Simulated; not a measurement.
# Single-point calculation of SnS

System: SnS (2 atoms in the cell).
Method: DFT, PBE, plane waves, PAW, no spin polarisation.

The structure was built on a prototype by a generator. The geometry comes from this level: r2SCAN. It belongs to a series of runs on one base structure; here: basis.ecutwfc = 900. Figures and captions count atoms from 1; the log counts them from 0 in places.

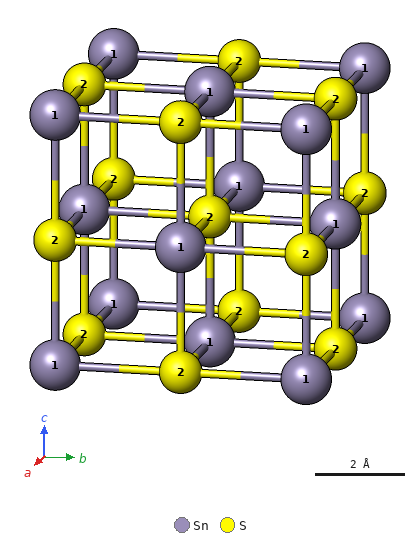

*The input geometry (ball-and-stick view of the cell 4 times as large as that of the calculation, set on its symmetry axes, seen slightly off an axis; atoms are numbered from 1 in the order of the input). An atom can appear more than once, as a periodic image.*

Near neighbours in the periodic cell (some may lie outside the picture): Sn has 6 S at 2.90 Å; S has 6 Sn at 2.90 Å.

Input file:
```yaml
crystal:
  lattice:
    - [0.0, 2.9035651988, 2.9035651988]
    - [2.9035651988, 0.0, 2.9035651988]
    - [2.9035651988, 2.9035651988, 0.0]
  atoms:
    - { symbol: Sn, position: [0.0, 0.0, 0.0] }
    - { symbol: S, position: [0.5, 0.5, 0.5] }
kpoints:
  mp_grid: { grid: [6, 6, 6] }
hamiltonian:
  xc: pbe
scf:
  occupations: { method: fixed }
  n_extra_bands: 4
output:
  forces: true
  stress: true
  eigenvalues: true
basis:
  ecutwfc: 900
```

Launched with:
```bash
dft run input.yaml --threads 4 --pin off --max-ram 3686MiB --backend cpu --events-out ev --progress --plain --runs-dir out
```

What the program printed:
```
scf.n_extra_bands = 4 over 10 filled bands (N_el = 20.0): the run solves 14 bands
Engine: dft, aarch64-unknown-linux-gnu
Pseudopotentials: kind: paw
Pseudopotential: Sn, paw, valence charge 14, recommended cutoff 420 eV (normal), Sn.paw
Pseudopotential: S, paw, valence charge 6, recommended cutoff 420 eV (normal), S.paw
Functional definition: PBE
  parameter kappa = 0.804
  parameter beta = 0.06672455060314922
  exchange = pbe_x(kappa = kappa, mu = beta*pi^2/3)
  correlation = pbe_c(beta = beta)
Crystal: 2 atoms, lattice volume = 48.958 Å³
Basis set: ecut = 900 eV, 2975 PW (Γ), exchange–correlation on 90×90×90 points (8 copies of the dense FFT grid, shifted against one another)
Bands: 14, of which v1, the nominal top of the filled ones, is band 10 counted from 1 (9 counted from 0)
Symmetry: 48 space group operations
Space group: Fm-3m (ITA 225), of the structure as read, at distance tolerance 3.7e-5 Å
k-points: 16 of 216
Non-local potential: Sn, projectors of the file, l = 0: 2, l = 1: 2, l = 2: 2, l = 3: 2
Non-local potential: S, projectors of the file, l = 0: 2, l = 1: 2, l = 2: 2
PAW form: soft (Blöchl's): semilocal exchange-correlation on the pseudo side does not see the compensation charge
PAW one-centre angular grid: Sn, 590 points (default); XC on 64 Gauss nodes
PAW one-centre angular grid: S, 110 points (default); XC on 64 Gauss nodes
Initial density: superposition of atomic densities (neutral atoms: chi_scale 0, normalization atom), corrected by the library's trained network
Initial wavefunctions: pseudopotential atomic-orbital guess
Functional: x = pbe(κ = 0.804, μ = 0.2195149727645171), c = pbe(β = 0.06672455060314922)
SCF iter   1: F=—  HF=-6927.115341 eV  |F-HF|=—  |Δ(HF+E_count)|=         —  Δρ=7.55e-4  dr2=3.19e-4  ethr=1.77e-3  ⟨swp⟩=4.8  Hψ=1124  notcnv=0  defer=22
preconditioner: auto → none  [insulator: Δε(μ)=0.615 eV  Ē_g=17.583 eV  n_scr=14 (ndim 8)  ℏωp=23.7 eV  f_vac=0.000  ε∞_Penn≈2.8]
SCF iter   2: F=—  HF=-6927.114289 eV  |F-HF|=—  |Δ(HF+E_count)|=   1.05e-3  Δρ=3.83e-4  dr2=1.18e-4  ethr=1.60e-6  ⟨swp⟩=2.9  Hψ=570  notcnv=0  defer=26
SCF iter   3: F=—  HF=-6927.114252 eV  |F-HF|=—  |Δ(HF+E_count)|=   3.73e-5  Δρ=1.94e-4  dr2=1.39e-5  ethr=5.89e-7  ⟨swp⟩=2.4  Hψ=360  notcnv=0  defer=24
SCF iter   4: F=—  HF=-6927.114285 eV  |F-HF|=—  |Δ(HF+E_count)|=   3.34e-5  Δρ=1.58e-4  dr2=1.36e-5  ethr=6.95e-8  ⟨swp⟩=2.0  Hψ=422  notcnv=0  defer=26
SCF iter   5: F=—  HF=-6927.114281 eV  |F-HF|=—  |Δ(HF+E_count)|=   4.16e-6  Δρ=1.17e-4  dr2=7.85e-6  ethr=6.81e-8  ⟨swp⟩=1.0  Hψ=224  notcnv=0  defer=23
SCF iter   6: F=—  HF=-6927.114277 eV  |F-HF|=—  |Δ(HF+E_count)|=   4.21e-6  Δρ=5.39e-5  dr2=1.57e-6  ethr=3.93e-8  ⟨swp⟩=2.1  Hψ=319  notcnv=0  defer=20
SCF iter   7: F=-6927.114276 eV  HF=-6927.114276 eV  |F-HF|=1.27e-7  |Δ(HF+E_count)|=   1.02e-6  Δρ=1.36e-5  dr2=9.81e-8  ethr=5.00e-10  ⟨swp⟩=6.2  Hψ=1394  notcnv=0
SCF 1 converged in 7 iterations: F = -6927.114276 eV  dr2 = 9.81e-8
  greatest PAW one-centre occupation: 0.993 electrons in one spin orbital (limit 2), on the Sn atom at site 0 (counted from 0), in its partial waves of l = 2
```

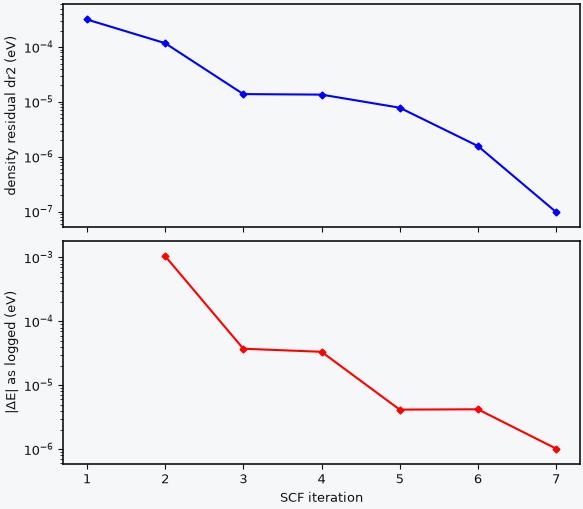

*Convergence of the self-consistent field: density residual dr2 and size of the energy change against the SCF iteration.*

The residual falls at every step.

```
SCF converged after 7 iterations
Free energy (F): -6927.114276 eV
Harris-Foulkes:  -6927.114276 eV  (|F-HF|=1.27e-7)
Internal energy: -6927.114276 eV  (E = F + TS)
E sigma→0 (E₀):  -6927.114276 eV
Fermi energy:    8.625624 eV
--- Per-component energies (eV) ---
  E_band       = -101.963610
  E_kinetic    = 290.877116
  E_local      = -1058.935005  (includes V_loc(G=0)·N_el)
  E_nonlocal   = -4.331665
  E_hartree    = 604.044954
  E_xc         = -480.410759
  E_vxc        = -183.949225  (∫ρ·V_xc dr)
  E_paw        = -4732.591407  (= ΣΔE_a)
  E_vpaw       = -353.699451  (= ΣTr[D̂ρ^β])
  E_aug_tail   = 0.000000  (compensation charges beyond the density's cutoff)
  E_ewald      = -1545.767512
  E_smearing   = -0.000000  (= −TS)
  E_closure    = 0.000000  (closes the sum)
  Σ components = -6927.114276   (vs F -6927.114276, Δ=0.00e0)
--- Forces (eV/Å), atoms counted from 1 ---
  atom   1  Sn    -0.00000000     0.00000000    -0.00000000
  atom   2  S      0.00000000    -0.00000000    -0.00000000
  max |Σ_I F_I| component: 4.27e-30 eV/Å
--- Stress (GPa, compression-positive) ---
        0.718507       0.000000       0.000000
       -0.000000       0.718507      -0.000000
       -0.000000       0.000000       0.718507
  P = ⅓ Tr σ = 0.7185 GPa (7.185 kbar)
--- Band table (eV; the first three rows and the last of 16) ---
  k-point 0: bands = ["-13.0414", "-13.0414", "-13.0414", "-13.0330", "-13.0330", "-5.3884", "3.7756", "6.0146", "6.0146", "6.0146", "13.4225", "13.4225", "13.4225", "14.5495"]
  k-point 1: bands = ["-13.0405", "-13.0397", "-13.0397", "-13.0326", "-13.0326", "-5.1705", "2.6616", "6.0479", "6.0479", "6.9238", "11.8384", "12.1128", "12.1128", "14.7797"]
  k-point 2: bands = ["-13.0433", "-13.0433", "-13.0388", "-13.0246", "-13.0246", "-4.6383", "1.0993", "6.1517", "6.1517", "7.9995", "10.1290", "10.6408", "10.6408", "15.5889"]
  k-point 15: bands = ["-13.0628", "-13.0426", "-13.0279", "-13.0247", "-13.0155", "-3.9314", "1.8604", "3.1474", "4.0510", "6.6480", "11.4152", "12.4194", "13.5721", "15.0119"]
```

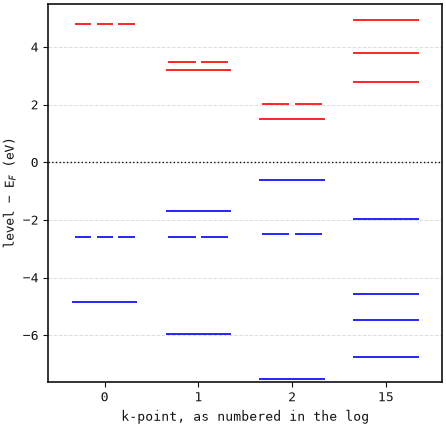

*Kohn–Sham levels near the Fermi level (dotted) at the few k-points that the log prints; levels within 0.02 eV of each other stand side by side.*

Among these points the highest filled and lowest empty levels are 2.13 eV apart; the gap on the full mesh, 0.61 eV, has an edge at a point that isn't printed.

Summary:

| quantity | value |
| --- | --- |
| outcome | converged |
| space group (tolerance 0.01 Å) | Fm-3m (225) |
| electrons treated | 20 |
| free energy | −6927.1143 eV |
| Fermi energy | 8.626 eV |
| gap on the k-point mesh | 0.61 eV |
| pressure | 0.72 GPa |
| largest force (length of the vector) | under 0.001 eV/Å |
| hardware | 4 threads of Arm Neoverse N1, 112 GiB of memory available, shared host |
| wall time | 1.2 s (CPU time 4.1 s) |
| peak memory | 0.41 GiB |

Remarks:

Settings chosen away from the usual ones: basis.ecutwfc = 900.
